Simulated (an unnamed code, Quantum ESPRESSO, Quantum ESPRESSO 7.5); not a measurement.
# Gate doping of 1T-ZrSeTe, 1 layer

Wanted: induced charge and band edges of 1T-ZrSeTe, 1 layer beside a charged plate.

Method: plane-wave DFT, PBE, GBRV ultrasoft pseudopotentials (geometry by the unnamed code with PAW datasets; geometry under PBE), in Quantum ESPRESSO 7.5.

### 1. The starting structure

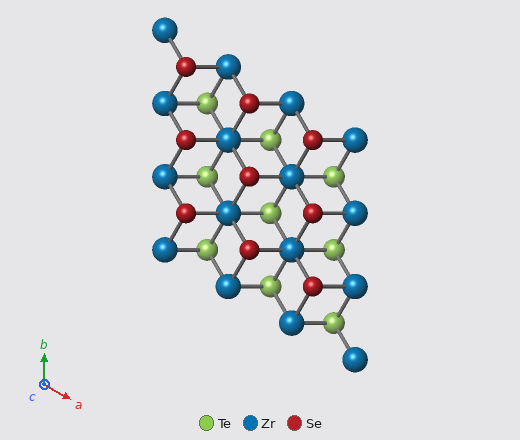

The starting structure, seen from above (tellurium green, zirconium blue, selenium red). 3×3×1 cells are drawn. Some periodic images of atoms are drawn too.

The cell holds 3 atoms: 1 Te, 1 Zr and 1 Se. Cell: a = 3.885 Å, b = 3.885 Å, c = 25.622 Å, α = 90.0°, β = 90.0°, γ = 120.0°. It derives from ZrSeTe. Vacuum lies along c.

This sheet is a model structure: its symmetry is held, and its stability is not tested here.

### 2. Relaxation with the unnamed code

The geometry comes first, from a plane-wave PAW code, so that the later runs on this slab share one structure.

The input, input.yaml:

```yaml
crystal:
  lattice:
    - [3.885, 0.0, 0.0]
    - [-1.9425, 3.3645086937, 0.0]
    - [0.0, 0.0, 25.621984967]
  atoms:
    - { symbol: Te, position: [0.6666666667, 0.3333333333, 0.4293188063] }
    - { symbol: Zr, position: [0.0, 0.0, 0.5055957578] }
    - { symbol: Se, position: [0.3333333333, 0.6666666667, 0.5706811937] }
kpoints:
  mp_grid: { grid: [12, 12, 1] }
hamiltonian:
  xc: pbe
scf:
  occupations: { method: fermi_dirac, width: 0.05 }
  convergence: { dr2_threshold: 1.0e-08 }
efield:
  axis: 3
  dipole_correction: true
  ramp_position: 0.97
  ramp_width: 0.04
relax:
  f_tol: 0.01
  cell: { fix: [c, alpha, beta] }
output:
  write_potential: true
  write_density: true
  volumetric_format: npy
```

On the command line:

```bash
> dft run input.yaml --threads 4 --pin off --max-ram 8192MiB --backend cpu --events-out ev --progress --plain --runs-dir out
```

Numbers of over 12 decimals in the logs are rounded to 6 here.

Log:

```text
Warning: relax.cell: scf.convergence.dr2_threshold = 1e-8 eV is looser than the 3e-10 eV advised for a relaxation that steers and ends on the stress (1e-10 eV for each atom of the cell: 3). What an SCF threshold leaves in a stress goes as its square root, and in the free energy as the threshold itself, and one threshold admits the most on a small cell: [figures from the program's tests cut] Set scf.convergence.dr2_threshold to 3e-10 eV or tighter. The threshold is an SCF's pass mark: one that does not reach it within its budget of iterations ends unconverged, or closes short of it on a stop that the run arms, and scf.convergence.dr2_threshold's page says what that costs each kind of run
Engine: dft, aarch64-unknown-linux-gnu
Pseudopotentials: kind: paw
Pseudopotential: Te, paw, valence charge 16, recommended cutoff 420 eV (normal), Te.paw
Pseudopotential: Zr, paw, valence charge 12, recommended cutoff 420 eV (normal), Zr.paw
Pseudopotential: Se, paw, valence charge 16, recommended cutoff 420 eV (normal), Se.paw
Functional definition: PBE
  parameter kappa = 0.804
  parameter beta = 0.066725
  exchange = pbe_x(kappa = kappa, mu = beta*pi^2/3)
  correlation = pbe_c(beta = beta)
Crystal: 3 atoms, lattice volume = 334.908 Å³
Basis set: ecut = 420 eV, 6613 PW (Γ), exchange–correlation on 54×54×360 points (8 copies of the dense FFT grid, shifted against one another)
Bands: 27, of which v1, the nominal top of the filled ones, is band 22 counted from 1 (21 counted from 0)
Symmetry: 6 space group operations
Space group: P3m1 (ITA 156), of the structure as read, at distance tolerance 6.9e-5 Å
k-points: 19 of 144 (time reversal used)
Non-local potential: Te, projectors of the file, l = 0: 2, l = 1: 2, l = 2: 2, l = 3: 2
Non-local potential: Zr, projectors of the file, l = 0: 3, l = 1: 2, l = 2: 2, l = 3: 2
Non-local potential: Se, projectors of the file, l = 0: 2, l = 1: 2, l = 2: 3, l = 3: 1
PAW form: soft (Blöchl's): semilocal exchange-correlation on the pseudo side does not see the compensation charge
PAW one-centre angular grid: Te, 590 points (default); XC on 64 Gauss nodes
PAW one-centre angular grid: Zr, 590 points (default); XC on 64 Gauss nodes
PAW one-centre angular grid: Se, 590 points (default); XC on 64 Gauss nodes
Initial density: superposition of atomic densities (neutral atoms: chi_scale 0, normalization atom), corrected by the library's trained network
Initial wavefunctions: pseudopotential atomic-orbital guess
Functional: x = pbe(κ = 0.804, μ = 0.219515), c = pbe(β = 0.066725)
SCF iter   1: F=—  HF=-16636.098332 eV  |F-HF|=—  |Δ(HF+E_count)|=         —  Δρ=1.52e-3  dr2=8.60e-2  ethr=1.77e-3  p=-0.052 e·Å  D=-2.80e-2 V/Å  ΔV_dip=0.72 eV  dr2_dipole=1.97e-2  V_vac-E_F(+/−)=5.28/4.57 eV  ⟨swp⟩=7.9  Hψ=2464  notcnv=0
efield: sawtooth ramp at fractional position 0.9700 (set: `efield.ramp_position`, or a place that a band, a saddle search or an elastic batch's reference lends), width 0.0400; the density the first Hamiltonian is built on has a dipole p = -0.052 e·Å; the dipole correction subtracts the counter field D = -2.80e-2 V/Å, which shifts the + side's vacuum level by +0.72 eV against the − side's; the planar-averaged density in the ramp window peaks in size at 6.4e-6 e/Å³
preconditioner: auto → LDOS  [metal: Δε(μ)=0.034 eV  Ē_g=6.932 eV  σ=0.050 eV  W_gap=0.17  n_scr=44 (ndim 8)  ℏωp=8.1 eV  f_vac=0.714  D(μ)=1.07/eV (n_scr^D=6)  β→1.0]
SCF iter   2: F=—  HF=-16636.105668 eV  |F-HF|=—  |Δ(HF+E_count)|=   7.34e-3  Δρ=1.90e-3  dr2=1.20e-1  ethr=1.95e-4  p=0.002 e·Å  D=1.33e-3 V/Å  ΔV_dip=-0.03 eV  dr2_dipole=2.12e-2  V_vac-E_F(+/−)=5.18/5.21 eV  ⟨swp⟩=3.4  Hψ=1020  notcnv=0  defer=1
SCF iter   3: F=—  HF=-16636.091559 eV  |F-HF|=—  |Δ(HF+E_count)|=   1.41e-2  Δρ=5.55e-4  dr2=7.05e-3  ethr=1.95e-4  p=-0.019 e·Å  D=-1.02e-2 V/Å  ΔV_dip=0.26 eV  dr2_dipole=1.32e-3  V_vac-E_F(+/−)=5.20/4.94 eV  ⟨swp⟩=2.4  Hψ=664  notcnv=0  defer=1
SCF iter   4: F=—  HF=-16636.091029 eV  |F-HF|=—  |Δ(HF+E_count)|=   5.30e-4  Δρ=1.03e-4  dr2=8.29e-5  ethr=1.60e-5  p=-0.026 e·Å  D=-1.41e-2 V/Å  ΔV_dip=0.36 eV  dr2_dipole=6.69e-6  V_vac-E_F(+/−)=5.22/4.86 eV  ⟨swp⟩=2.0  Hψ=610  notcnv=0  defer=1
SCF iter   5: F=—  HF=-16636.091051 eV  |F-HF|=—  |Δ(HF+E_count)|=   2.24e-5  Δρ=3.09e-5  dr2=7.01e-6  ethr=1.88e-7  p=-0.025 e·Å  D=-1.36e-2 V/Å  ΔV_dip=0.35 eV  dr2_dipole=5.74e-7  V_vac-E_F(+/−)=5.21/4.86 eV  ⟨swp⟩=3.1  Hψ=979  notcnv=0  defer=1
SCF iter   6: F=—  HF=-16636.091077 eV  |F-HF|=—  |Δ(HF+E_count)|=   2.54e-5  Δρ=1.03e-5  dr2=5.81e-7  ethr=1.59e-8  p=-0.025 e·Å  D=-1.37e-2 V/Å  ΔV_dip=0.35 eV  dr2_dipole=1.08e-14  V_vac-E_F(+/−)=5.21/4.86 eV  ⟨swp⟩=2.2  Hψ=808  notcnv=0  defer=1
SCF iter   7: F=—  HF=-16636.091077 eV  |F-HF|=—  |Δ(HF+E_count)|=   5.67e-7  Δρ=2.81e-6  dr2=5.49e-8  ethr=1.32e-9  p=-0.025 e·Å  D=-1.37e-2 V/Å  ΔV_dip=0.35 eV  dr2_dipole=2.02e-9  V_vac-E_F(+/−)=5.21/4.86 eV  ⟨swp⟩=2.9  Hψ=864  notcnv=0  defer=1
SCF iter   8: F=-16636.091077 eV  HF=-16636.091077 eV  |F-HF|=1.06e-8  |Δ(HF+E_count)|=   6.42e-8  Δρ=7.46e-7  dr2=1.91e-9  ethr=2.27e-11  p=-0.025 e·Å  D=-1.37e-2 V/Å  ΔV_dip=0.35 eV  dr2_dipole=9.93e-11  V_vac-E_F(+/−)=5.21/4.86 eV  ⟨swp⟩=10.1  Hψ=3313  notcnv=0
SCF 1 converged in 8 iterations: F = -16636.091077 eV  dr2 = 1.91e-9
  greatest PAW one-centre occupation: 1.000 electrons in one spin orbital (limit 2), on the Se atom at site 2 (counted from 0), in its partial waves of l = 2
relax step   1: F+E_penalty+E_count = -16636.09107720 eV  Δ(F+E_penalty+E_count) = +0.000e0 eV  max|allowed force component| = 1.331e0 eV/Å  Δτ_max = 0.0000 Å  P = -1.123 GPa  Ω = 334.908 Å³  fix = [c, alpha, beta]  reactions: c -1.677 GPa  (8 SCF iters, accepted)
Crystal: 3 atoms, lattice volume = 332.904 Å³
Basis set: ecut = 420 eV, 6541 PW (Γ), exchange–correlation on 54×54×360 points (8 copies of the dense FFT grid, shifted against one another)
Initial density: handed on by an earlier stage of this run
Initial wavefunctions: those handed on with the density
iter 1 solved again at ethr=6.23e-4 eV; its pass at ethr=3.10e-3 eV (dr2=2.74e-1 eV) is discarded
SCF iter   1: F=—  HF=-16636.262549 eV  |F-HF|=—  |Δ(HF+E_count)|=         —  Δρ=4.75e-3  dr2=2.75e-1  ethr=6.23e-4  p=-0.025 e·Å  D=-1.37e-2 V/Å  ΔV_dip=0.35 eV  dr2_dipole=1.24e-2  V_vac-E_F(+/−)=5.18/4.83 eV  ⟨swp⟩=1.3  Hψ=2643  notcnv=0
[...]
SCF iter   6: F=—  HF=-16636.240123 eV  |F-HF|=—  |Δ(HF+E_count)|=   1.34e-5  Δρ=1.12e-5  dr2=4.33e-7  ethr=8.49e-9  p=-0.002 e·Å  D=-1.02e-3 V/Å  ΔV_dip=0.03 eV  dr2_dipole=1.35e-8  V_vac-E_F(+/−)=4.93/4.91 eV  ⟨swp⟩=2.5  Hψ=929  notcnv=0
SCF iter   7: F=—  HF=-16636.240124 eV  |F-HF|=—  |Δ(HF+E_count)|=   9.78e-7  Δρ=3.49e-6  dr2=2.94e-8  ethr=9.85e-10  p=-0.002 e·Å  D=-1.00e-3 V/Å  ΔV_dip=0.03 eV  dr2_dipole=1.90e-9  V_vac-E_F(+/−)=4.93/4.91 eV  ⟨swp⟩=2.1  Hψ=691  notcnv=0
SCF iter   8: F=-16636.240124 eV  HF=-16636.240124 eV  |F-HF|=9.68e-9  |Δ(HF+E_count)|=   2.17e-7  Δρ=7.78e-7  dr2=2.00e-9  ethr=2.27e-11  p=-0.002 e·Å  D=-1.01e-3 V/Å  ΔV_dip=0.03 eV  dr2_dipole=5.47e-12  V_vac-E_F(+/−)=4.93/4.91 eV  ⟨swp⟩=9.1  Hψ=3201  notcnv=0
SCF 3 converged in 8 iterations: F = -16636.240124 eV  dr2 = 2.00e-9
relax step   3: F+E_penalty+E_count = -16636.24012412 eV  Δ(F+E_penalty+E_count) = -2.403e-2 eV  max|allowed force component| = 4.593e-2 eV/Å  Δτ_max = 0.0521 Å  P = -0.042 GPa  Ω = 335.583 Å³  energy of the carried Pulay correction = -1.892e-5 eV  fix = [c, alpha, beta]  reactions: c -0.057 GPa  (8 SCF iters, accepted)
[...]
relax step   4: F+E_penalty+E_count = -16636.24029391 eV  Δ(F+E_penalty+E_count) = -1.698e-4 eV  max|allowed force component| = 1.546e-3 eV/Å  Δτ_max = 0.0045 Å  P = -0.002 GPa  Ω = 335.559 Å³  energy of the carried Pulay correction = -1.827e-5 eV  fix = [c, alpha, beta]  reactions: c -0.003 GPa  (6 SCF iters, accepted)
Initial wavefunctions: pseudopotential atomic-orbital guess (no wavefunctions were taken with the density)
iter 1 solved again at ethr=5.45e-7 eV; its pass at ethr=3.10e-3 eV (dr2=2.40e-4 eV) is discarded
SCF iter   1: F=—  HF=-16636.238748 eV  |F-HF|=—  |Δ(HF+E_count)|=         —  Δρ=5.71e-5  dr2=2.35e-7  ethr=5.45e-7  p=-0.001 e·Å  D=-6.07e-4 V/Å  ΔV_dip=0.02 eV  dr2_dipole=7.25e-10  V_vac-E_F(+/−)=4.92/4.90 eV  ⟨swp⟩=3.9  Hψ=3809  notcnv=0
efield: sawtooth ramp at fractional position 0.9700 (set: `efield.ramp_position`, or a place that a band, a saddle search or an elastic batch's reference lends), width 0.0400; the density the first Hamiltonian is built on has a dipole p = -0.001 e·Å; the dipole correction subtracts the counter field D = -6.07e-4 V/Å, which shifts the + side's vacuum level by +0.02 eV against the − side's; the planar-averaged density in the ramp window peaks in size at 5.3e-6 e/Å³
eigensolver tolerance schedule: the retry pair's looser diagonalisation over-reported the residual by 1020.82 of it (diagonalisation noise at 0.22 of the residual, at the tolerance the schedule requests for it); recorded, not acted on — ethr = c·dr2/N_el stays at c = 1.0e-1
preconditioner: auto → LDOS  [insulator: Δε(μ)=0.185 eV  Ē_g=7.246 eV  σ=0.050 eV  W_gap=0.63  n_scr=44 (ndim 8)  ℏωp=8.1 eV  f_vac=0.722  D(μ)=0.57/eV (n_scr^D=4)  ε∞_Penn≈2.3  β→1.0]
SCF iter   2: F=—  HF=-16636.240312 eV  |F-HF|=—  |Δ(HF+E_count)|=   1.56e-3  Δρ=1.99e-6  dr2=4.63e-8  ethr=5.33e-10  p=-0.001 e·Å  D=-5.95e-4 V/Å  ΔV_dip=0.02 eV  dr2_dipole=5.81e-9  V_vac-E_F(+/−)=4.92/4.90 eV  ⟨swp⟩=3.1  Hψ=1143  notcnv=0
SCF iter   3: F=—  HF=-16636.240312 eV  |F-HF|=—  |Δ(HF+E_count)|=   6.47e-7  Δρ=2.35e-6  dr2=1.81e-7  ethr=2.27e-11  p=-0.001 e·Å  D=-6.23e-4 V/Å  ΔV_dip=0.02 eV  dr2_dipole=2.95e-8  V_vac-E_F(+/−)=4.92/4.90 eV  ⟨swp⟩=13.3  Hψ=3857  notcnv=0  recentre
SCF iter   4: F=-16636.240312 eV  HF=-16636.240311 eV  |F-HF|=1.08e-6  |Δ(HF+E_count)|=   4.38e-7  Δρ=5.78e-7  dr2=2.77e-9  ethr=2.27e-11  p=-0.001 e·Å  D=-6.04e-4 V/Å  ΔV_dip=0.02 eV  dr2_dipole=3.77e-10  V_vac-E_F(+/−)=4.92/4.90 eV  ⟨swp⟩=7.2  Hψ=3290  notcnv=0
SCF 5 converged in 4 iterations: F = -16636.240312 eV  dr2 = 2.77e-9
relax step   5: F+E_penalty+E_count = -16636.24031217 eV  Δ(F+E_penalty+E_count) = -1.826e-5 eV  max|allowed force component| = 1.563e-3 eV/Å  Δτ_max = 0.0000 Å  P = -0.002 GPa  Ω = 335.559 Å³  fix = [c, alpha, beta]  reactions: c -0.002 GPa  stress off target by 1.15e-3 GPa on what of the cell is left free  SCF on the basis re-selected at this cell (its energy is not comparable with the rows above)  (4 SCF iters)
basis re-selected at this cell: Δ(F+E_penalty+E_count) = -1.826e-5 eV, ΔP = +0.000 GPa vs the last step (what re-selecting the basis moved, of the pressure what is left beyond the Pulay correction that the steps carried, after the strain that the cell walked since its last selection, with what the two solves' SCF thresholds leave and, on support functions, any second-order correction that the steps lacked; it is no m [...]
WARN: The input density's exchange-correlation potential varies sharply where the density is thin. Do not read a vacuum level from v_tot or v_xc, or from such a field of the output density. On a cell that repeats whose density bears no net charge and no dipole along the vacuum's axis use v_es (v_loc + v_h of the components); under efield.dipole_correction with no amplitude use v_es + v_field, which holds any external [...]
SCF converged after 4 iterations
Free energy (F): -16636.240312 eV
Harris-Foulkes:  -16636.240311 eV  (|F-HF|=1.08e-6)
Internal energy: -16636.235481 eV  (E = F + TS)
E sigma→0 (E₀):  -16636.237897 eV
Entropy (-TS):   -0.004831 eV (-1.610 meV/atom)
Fermi energy:    -1.282360 eV
Dipole field:    D = -0.000624 V/Å  (p = -0.001158 e·Å, saw-weighted, corrected)
Work function:   Φ+ = 4.9204 eV   Φ− = 4.9044 eV
Levels:          The Fermi level and band energies are counted from a zero that moves with the ramp; work functions are not
--- Per-component energies (eV) ---
  E_band       = -1238.700393
  E_kinetic    = 630.736864
  E_local      = -40467.886464  (includes V_loc(G=0)·N_el)
  E_nonlocal   = -827.385279
  E_hartree    = 20029.889236
  E_xc         = -390.289007
  E_vxc        = -393.299841  (∫ρ·V_xc dr)
  E_paw        = -9527.154157  (= ΣΔE_a)
  E_vpaw       = -240.648942  (= ΣTr[D̂ρ^β])
  E_aug_tail   = -0.000750  (compensation charges beyond the density's cutoff)
  E_efield     = 0.000000  (sawtooth field / dipole correction)
  E_vefield    = 0.008015  (∫n·V_field dr)
  E_ewald      = 13915.854076
  E_smearing   = -0.004831  (= −TS)
  E_closure    = 0.000000  (closes the sum)
  Σ components = -16636.240312   (vs F -16636.240312, Δ=0.00e0)
--- Forces (eV/Å), atoms counted from 1 ---
  atom   1  Te    -0.00000000     0.00000000     0.00156558
  atom   2  Zr     0.00000000    -0.00000000    -0.00018092
  atom   3  Se     0.00000000    -0.00000000    -0.00137665
  max |Σ_I F_I| component: 8.00e-6 eV/Å
--- Stress (GPa, compression-positive) ---
       -0.001153       0.000000       0.000000
        0.000000      -0.001153       0.000000
        0.000000       0.000000      -0.002390
  P = ⅓ Tr σ = -0.0016 GPa (-0.016 kbar)
--- Band table (eV; the first three rows and the last of 19) ---
  k-point 0: bands = [... 18 lower, -4.0810, -2.8850, -1.0696, -1.0696, -0.6350, -0.6350, -0.1292, 2.4741, ... 1 higher]
  k-point 1: bands = [... 18 lower, -4.0590, -2.7185, -1.7685, -1.4310, -0.5310, -0.2606, 0.0919, 2.1309, ... 1 higher]
  k-point 2: bands = [... 18 lower, -4.0118, -2.9197, -2.4157, -1.8544, -0.6618, 0.1811, 0.3698, 1.7065, ... 1 higher]
  k-point 18: bands = [... 18 lower, -4.8353, -3.7878, -3.7304, -3.4805, 0.1098, 0.3899, 0.5617, 2.0755, ... 1 higher]
--- Relaxed structure (4 steps of the walk, 4 accepted, 1 SCFs on fresh bases) ---
  F+E_penalty+E_count = -16636.24031217 eV   max|allowed force component| = 1.563e-3 eV/Å   (the final SCF, on the basis selected at the relaxed cell)
  cell:  # Å, volume = 335.5593 Å³
    - [3.888776, 0.0, 0]
    - [-1.944388, 3.367779, 0]
    - [0, 0, 25.621984967]
  atoms:
    - { symbol: Te, position: [0.666667, 0.333333, 0.433514] }
    - { symbol: Zr, position: [7.59798903626655e-19, 0, 0.507152] }
    - { symbol: Se, position: [0.333333, 0.666667, 0.564929] }
```

Wall time 16 s (4 threads of Arm Neoverse V2, shared host); peak memory 0.71 GiB.

Relaxation path:

| step | energy less that of the first step (eV) | largest force component (eV/Å) | pressure (GPa) | volume (Å³) |
| --- | --- | --- | --- | --- |
| 1 | 0.0000 | 1.3307 | -1.12 | 334.91 |
| 2 | -0.1250 | 0.5875 | 0.52 | 332.90 |
| 3 | -0.1490 | 0.0459 | -0.04 | 335.58 |
| 4 | -0.1492 | 0.0015 | 0.00 | 335.56 |
| 5* | -0.1492 | 0.0016 | 0.00 | 335.56 |

Relaxation steps marked * repeat the geometry before them on a plane-wave basis chosen anew for their cell, so energy and pressure can jump there.

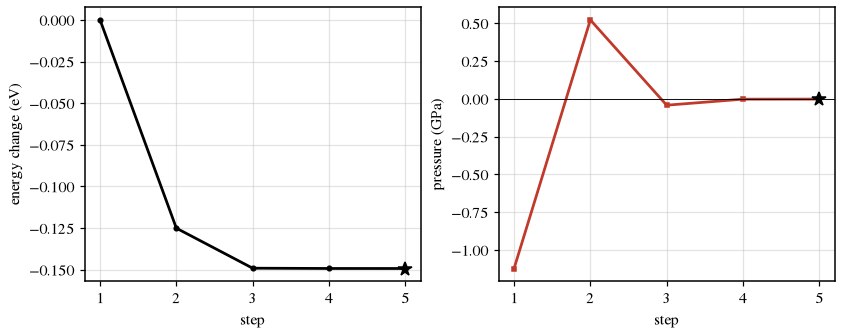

Energy and pressure along the relaxation. Stars mark steps on a basis chosen anew.

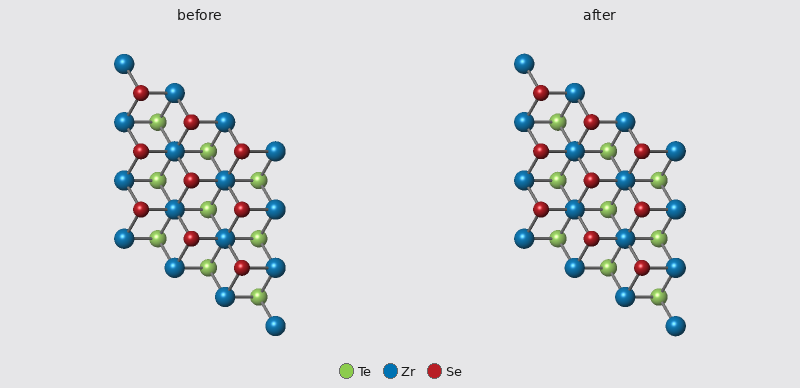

The structure before and after the relaxation, drawn at the same scale.

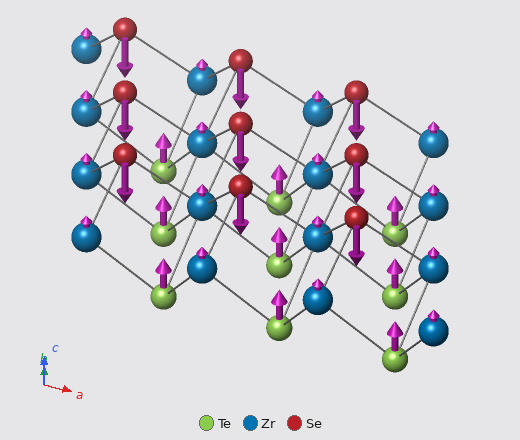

Displacements in the relaxation, exaggerated, measured against the changing cell; the longest in the cell stands for 0.15 Å. 3×3×1 cells are drawn. Some periodic images of atoms are drawn too.

```
cell as run  before  after  change
      a (Å)   3.885  3.889  +0.1 %
      b (Å)   3.885  3.889  +0.1 %
```

The atoms that moved most (Å, along periodic axes as changes of fractional coordinates times the final cell, across vacuum about the mean position):

| atom | dx | dy | dz | length |
| --- | --- | --- | --- | --- |
| Se3 | 0.000 | 0.000 | -0.147 | 0.147 |
| Te1 | 0.000 | 0.000 | 0.107 | 0.107 |
| Zr2 | 0.000 | 0.000 | 0.040 | 0.040 |

The relaxed structure:

```xyz
3
Lattice="3.8888 0.0000 0.0000 -1.9444 3.3678 0.0000 0.0000 0.0000 25.6220" Properties=species:S:1:pos:R:3
Te    1.9444    1.1226   11.1075
Zr    0.0000    0.0000   12.9942
Se    0.0000    2.2452   14.4746
```

This step gave:

```
free energy                     : -16636.2403 eV
energy at zero smearing         : -16636.2379 eV
smearing term TS                : 0.004831 eV
Fermi energy                    : -1.282 eV
symmetry operations             : 6
work function of the upper face : 4.920 eV
work function of the lower face : 4.904 eV
dipole along the normal         : -0.001158 e·Å
```

[end of part 1 of 7]

[Logs are printed without paths, hosts, clocks, repeated set-up lines and the standing remarks that a program may print on its own settings, such as how far it seeks lower states.]

[Hosts, paths, dates, database ids (printed as entryN), source tags and the programs' standing remarks are cut or masked in the printed files.]

[Maps of the electrostatic potential energy from the unnamed code leave out the sawtooth potential of an applied field or a dipole correction, so their vacuum need not be flat; planar profiles and work functions include it.]
